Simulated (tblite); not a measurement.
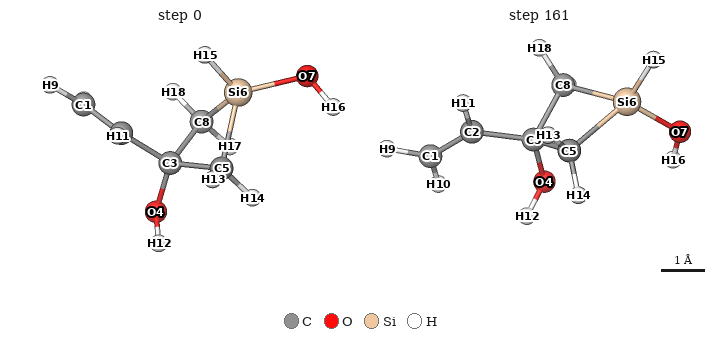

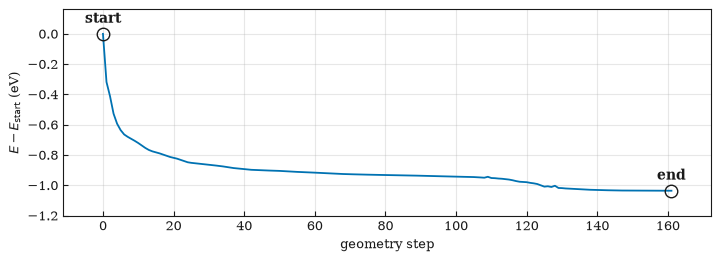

First and last geometry of a relaxation of C$_{5}$H$_{10}$O$_{2}$Si, with the history of the run. The picture is a ball-and-stick view, seen face on.

Method: tblite, GFN2-xTB geometry optimisation, gas phase. 

Read the history and describe the run.

It converged. Over 161 geometry steps the energy falls by 1.036 eV. H15 moves most after the best rigid fit: 2.11 Å. By element the largest moves are H 2.11 Å, O 1.41 Å, C 1.28 Å, Si 0.73 Å. Some distances before and after: Si6–O7 1.698 → 1.624 Å, Si6–C8 1.846 → 1.910 Å, C3–C5 1.498 → 1.556 Å, C5–Si6 1.867 → 1.913 Å. Bond angles that change, for instance: O7–Si6–H15 117.1° → 103.4°, H17–C8–H18 117.8° → 108.1°, C5–Si6–H15 112.0° → 121.6°. Among other motions, torsion angles change about C2–C3 by about 70°, C3–C5 by about 60°, C3–C8 by about 55°.

Cost: the GFN2-xTB geometry optimisation behind this (18 atoms in its input) needed 4.8 s on one thread of Intel Xeon at 2.5 GHz, with a peak memory of 0.18 GiB. The host was shared with other jobs.
